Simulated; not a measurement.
# Filling a jellium sphere with rs = 3.56 bohr, 8 to 13 electrons, part 2 of 2

a radial solver, non-relativistic spin-polarised Kohn-Sham, PBE, spherically averaged shells. The steps go on from the part before.

**6. Electron number 12**

Trying: add 1d up. Settings:

```ini
kind = jellium
xc = PBE
rs = 3.56  # bohr
electrons = 12
background = 12  # e
configuration = 1s2 1p6 1d(up 4, down 0)
```

The program writes no log. Results of the run, from its result record (rounded, main fields):

```text
{
  "status": "converged",
  "energy_total [hartree]": -0.761088642,
  "energy_kinetic [hartree]": 0.9720443,
  "energy_external [hartree]": -20.68989,
  "energy_hartree [hartree]": 10.12428,
  "energy_xc [hartree]": -1.768271,
  "energy_background [hartree]": 10.60075,
  "orbitals [level, occupation, hartree, mean radius in bohr]": [
    ["1s up", 1, -0.207231, 5.44042],
    ["1p up", 3, -0.163503, 6.40536],
    ["1d up", 4, -0.107746, 7.23886],
    ["1s down", 1, -0.199348, 4.85059],
    ["1p down", 3, -0.144533, 6.1029]
  ],
  "r2_mean [bohr^2]": 45.01376,
  "mag [bohr magneton]": 4,
  "err": 8.1e-10,
  "spill_out [electrons]": 2.177785
}
```

Trying: add 1d down. Changed: configuration = 1s2 1p6 1d(up 3, down 1).

Result:

```text
{
  "status": "converged",
  "energy_total [hartree]": -0.743158105,
  "energy_kinetic [hartree]": 0.9657016,
  "energy_external [hartree]": -20.67634,
  "energy_hartree [hartree]": 10.11158,
  "energy_xc [hartree]": -1.74485,
  "energy_background [hartree]": 10.60075,
  "orbitals [level, occupation, hartree, mean radius in bohr]": [
    ["1s up", 1, -0.206665, 5.30217],
    ["1p up", 3, -0.1606, 6.35076],
    ["1d up", 3, -0.103908, 7.23444],
    ["1s down", 1, -0.202898, 5.01169],
    ["1p down", 3, -0.151445, 6.2049],
    ["1d down", 1, -0.0921839, 7.19897]
  ],
  "r2_mean [bohr^2]": 45.1639,
  "mag [bohr magneton]": 2,
  "err": 8e-10,
  "spill_out [electrons]": 2.194822
}
```

Trying: add 2s up. Changed: configuration = 1s2 1p6 1d(up 3, down 0) 2s(up 1, down 0).

Result:

```text
{
  "status": "converged",
  "energy_total [hartree]": -0.738035815,
  "energy_kinetic [hartree]": 0.9582666,
  "energy_external [hartree]": -20.62945,
  "energy_hartree [hartree]": 10.0732,
  "energy_xc [hartree]": -1.740797,
  "energy_background [hartree]": 10.60075,
  "orbitals [level, occupation, hartree, mean radius in bohr]": [
    ["1s up", 1, -0.212174, 5.33749],
    ["1p up", 3, -0.166756, 6.42253],
    ["1d up", 3, -0.111306, 7.2742],
    ["2s up", 1, -0.0896945, 6.48982],
    ["1s down", 1, -0.195588, 5.33278],
    ["1p down", 3, -0.150097, 6.23171]
  ],
  "r2_mean [bohr^2]": 45.77613,
  "mag [bohr magneton]": 4,
  "err": 1.9e-09,
  "spill_out [electrons]": 2.365789
}
```

The cation, at the same background. Changed: electrons = 11, configuration = 1s2 1p6 1d(up 3, down 0).

Result:

```text
{
  "status": "converged",
  "energy_total [hartree]": -0.601380489,
  "energy_kinetic [hartree]": 0.9158792,
  "energy_external [hartree]": -19.32418,
  "energy_hartree [hartree]": 8.836273,
  "energy_xc [hartree]": -1.630107,
  "energy_background [hartree]": 10.60075,
  "orbitals [level, occupation, hartree, mean radius in bohr]": [
    ["1s up", 1, -0.317711, 5.30247],
    ["1p up", 3, -0.271692, 6.22397],
    ["1d up", 3, -0.212613, 6.98156],
    ["1s down", 1, -0.310787, 4.84491],
    ["1p down", 3, -0.255722, 5.98972]
  ],
  "r2_mean [bohr^2]": 41.568,
  "mag [bohr magneton]": 3,
  "err": 1.9e-09,
  "spill_out [electrons]": 1.563531
}
```

The anion, at the same background. Changed: electrons = 13, configuration = 1s2 1p6 1d(up 5, down 0).

Result:

```text
{
  "status": "converged",
  "energy_total [hartree]": -0.819078989,
  "energy_kinetic [hartree]": 1.010028,
  "energy_external [hartree]": -21.95877,
  "energy_hartree [hartree]": 11.4234,
  "energy_xc [hartree]": -1.89449,
  "energy_background [hartree]": 10.60075,
  "orbitals [level, occupation, hartree, mean radius in bohr]": [
    ["1s up", 1, -0.104273, 5.55293],
    ["1p up", 3, -0.0622804, 6.58302],
    ["1d up", 5, -0.00957329, 7.5559],
    ["1s down", 1, -0.0960244, 4.84333],
    ["1p down", 3, -0.0412169, 6.21358]
  ],
  "r2_mean [bohr^2]": 49.1032,
  "mag [bohr magneton]": 5,
  "err": 7.1e-10,
  "spill_out [electrons]": 2.937072
}
```

| candidate | configuration | above the lowest (eV) |
| --- | --- | --- |
| add 1d up | 1s2 1p6 1d(up 4, down 0) | lowest |
| add 1d down | 1s2 1p6 1d(up 3, down 1) | 0.488 |
| add 2s up | 1s2 1p6 1d(up 3, down 0) 2s(up 1, down 0) | 0.627 |

Lowest: 1s2 1p6 1d(up 4, down 0).

From the same record, its empty bound levels (hartree) and its density (bohr, e/bohr³):

```text
empty: [["2s up", -0.079844], ["1f up", -0.045447], ["2p up", -0.028981], ["1d down", -0.083391], ["2s down", -0.072181], ["1f down", -0.020392]]
r: [0.2684, 0.9427, 1.617, 2.291, 2.966, 3.64, 4.315, 4.989, 5.663, 6.338, 7.012, 7.686, 8.361, 9.035, 9.709, 10.38, 11.06, 11.73, 12.41, 13.08]
n: [0.003026, 0.003273, 0.003758, 0.004405, 0.005103, 0.00572, 0.006111, 0.00614, 0.005721, 0.004869, 0.003736, 0.002557, 0.001559, 0.0008671, 0.0004546, 0.0002317, 0.0001152, 5.74e-05, 2.811e-05, 1.385e-05]
```

**7. N = 13**

Trying: add 1d up. Settings:

```ini
kind = jellium
xc = PBE
rs = 3.56  # bohr
electrons = 13
background = 13  # e
configuration = 1s2 1p6 1d(up 5, down 0)
```

The program writes no log. Results of the run, from its result record (rounded, main fields):

```text
{
  "status": "converged",
  "energy_total [hartree]": -0.839825874,
  "energy_kinetic [hartree]": 1.058367,
  "energy_external [hartree]": -23.68381,
  "energy_hartree [hartree]": 11.6067,
  "energy_xc [hartree]": -1.934687,
  "energy_background [hartree]": 12.11361,
  "orbitals [level, occupation, hartree, mean radius in bohr]": [
    ["1s up", 1, -0.209445, 5.57652],
    ["1p up", 3, -0.167852, 6.52299],
    ["1d up", 5, -0.114073, 7.32776],
    ["1s down", 1, -0.200114, 4.86582],
    ["1p down", 3, -0.145725, 6.16867]
  ],
  "r2_mean [bohr^2]": 47.04773,
  "mag [bohr magneton]": 5,
  "err": 8e-10,
  "spill_out [electrons]": 2.273616
}
```

Trying: add 1d down. Changed: configuration = 1s2 1p6 1d(up 4, down 1).

Result:

```text
{
  "status": "converged",
  "energy_total [hartree]": -0.817720228,
  "energy_kinetic [hartree]": 1.05088,
  "energy_external [hartree]": -23.66741,
  "energy_hartree [hartree]": 11.59137,
  "energy_xc [hartree]": -1.906167,
  "energy_background [hartree]": 12.11361,
  "orbitals [level, occupation, hartree, mean radius in bohr]": [
    ["1s up", 1, -0.209113, 5.44526],
    ["1p up", 3, -0.165445, 6.47531],
    ["1d up", 4, -0.110885, 7.32519],
    ["1s down", 1, -0.203768, 5.02498],
    ["1p down", 3, -0.152653, 6.27168],
    ["1d down", 1, -0.0946483, 7.2742]
  ],
  "r2_mean [bohr^2]": 47.20957,
  "mag [bohr magneton]": 3,
  "err": 1.3e-09,
  "spill_out [electrons]": 2.294815
}
```

Trying: add 2s up. Changed: configuration = 1s2 1p6 1d(up 4, down 0) 2s(up 1, down 0).

Result:

```text
{
  "status": "converged",
  "energy_total [hartree]": -0.815750305,
  "energy_kinetic [hartree]": 1.045727,
  "energy_external [hartree]": -23.62698,
  "energy_hartree [hartree]": 11.55737,
  "energy_xc [hartree]": -1.905473,
  "energy_background [hartree]": 12.11361,
  "orbitals [level, occupation, hartree, mean radius in bohr]": [
    ["1s up", 1, -0.214164, 5.46326],
    ["1p up", 3, -0.170822, 6.53782],
    ["1d up", 4, -0.117294, 7.35933],
    ["2s up", 1, -0.0947138, 6.42851],
    ["1s down", 1, -0.195215, 5.39084],
    ["1p down", 3, -0.150682, 6.31233]
  ],
  "r2_mean [bohr^2]": 47.68288,
  "mag [bohr magneton]": 5,
  "err": 6.9e-10,
  "spill_out [electrons]": 2.4516
}
```

The cation, at the same background. Changed: electrons = 12, configuration = 1s2 1p6 1d(up 4, down 0).

Result:

```text
{
  "status": "converged",
  "energy_total [hartree]": -0.674388762,
  "energy_kinetic [hartree]": 1.006329,
  "energy_external [hartree]": -22.23501,
  "energy_hartree [hartree]": 10.23444,
  "energy_xc [hartree]": -1.793753,
  "energy_background [hartree]": 12.11361,
  "orbitals [level, occupation, hartree, mean radius in bohr]": [
    ["1s up", 1, -0.317892, 5.44869],
    ["1p up", 3, -0.274342, 6.35521],
    ["1d up", 4, -0.217675, 7.09305],
    ["1s down", 1, -0.309296, 4.86398],
    ["1p down", 3, -0.25473, 6.06361]
  ],
  "r2_mean [bohr^2]": 43.79183,
  "mag [bohr magneton]": 4,
  "err": 2.1e-10,
  "spill_out [electrons]": 1.668949
}
```

The anion, at the same background (1s2 1p6 1d(up 5, down 1)): an occupied level came out unbound, so its energy isn't used.

| candidate | configuration | above the lowest (eV) |
| --- | --- | --- |
| add 1d up | 1s2 1p6 1d(up 5, down 0) | lowest |
| add 1d down | 1s2 1p6 1d(up 4, down 1) | 0.602 |
| add 2s up | 1s2 1p6 1d(up 4, down 0) 2s(up 1, down 0) | 0.655 |

The series goes on from 1s2 1p6 1d(up 5, down 0).

**8. Trends over these counts**

| N | configuration | unpaired | E/N (eV) | ionisation (eV) | affinity (eV) | second difference (eV) | spill-out (e) |
| --- | --- | --- | --- | --- | --- | --- | --- |
| 8 | 1s2 1p6 | 0 | -1.818 | 5.12 | - | 1.455 | 1.59 |
| 9 | 1s2 1p6 1d(up 1, down 0) | 1 | -1.738 | 3.59 | - | -0.334 | 1.79 |
| 10 | 1s2 1p6 1d(up 2, down 0) | 2 | -1.706 | 3.91 | - | -0.279 | 1.94 |
| 11 | 1s2 1p6 1d(up 3, down 0) | 3 | -1.706 | 4.15 | 1.36 | -0.236 | 2.07 |
| 12 | 1s2 1p6 1d(up 4, down 0) | 4 | -1.726 | 4.35 | 1.58 | -0.202 | 2.18 |
| 13 | 1s2 1p6 1d(up 5, down 0) | 5 | -1.758 | 4.50 | - | - | 2.27 |

The second difference is E(N+1) + E(N-1) - 2E(N) of neutral clusters.

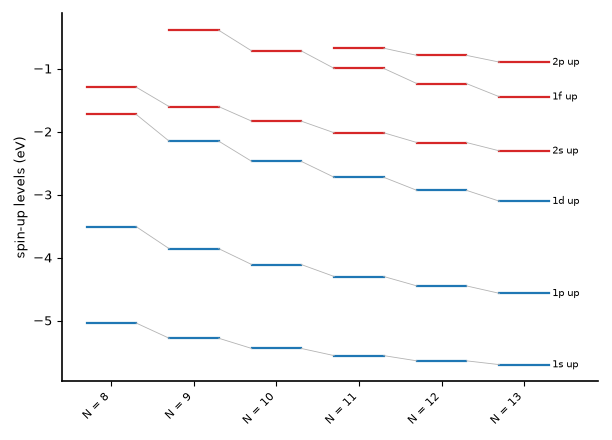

Spin-up levels of the kept configurations; wholly or partly filled blue, empty red.

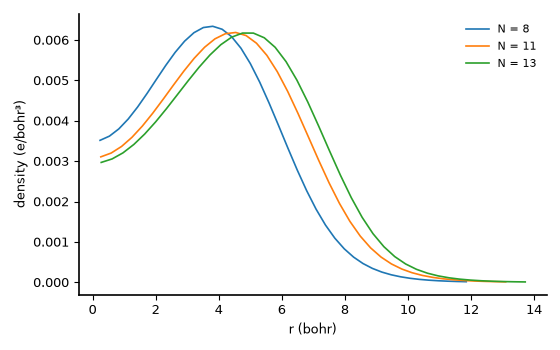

Electron densities along the radius.

**9. Outcome**

This closing draws on all 2 parts.

| quantity | value |
| --- | --- |
| closed shells at N | 8 |
| largest second difference | 1.45 eV at N = 8 (of N = 8 to 12) |
| most unpaired electrons | 5 at N = 13 |
| ionisation energies | 3.59 to 5.12 eV |
| configuration at N = 13 | 1s2 1p6 1d(up 5, down 0) |

**Reading.** Shells close at N = 8, and the second difference peaks there. Among the lowest states kept at each count, up to 5 electrons are unpaired (N = 13), since exchange favours parallel spins. The anion gave no bound, converged state at N = 8, 9, 10 and 13; semilocal functionals bind extra electrons too weakly, through self-interaction. The ions keep the filling of the neutral cluster, less or plus one electron, without a search of their own. Only a few candidates are tried at each count, so a lower state may have been missed.
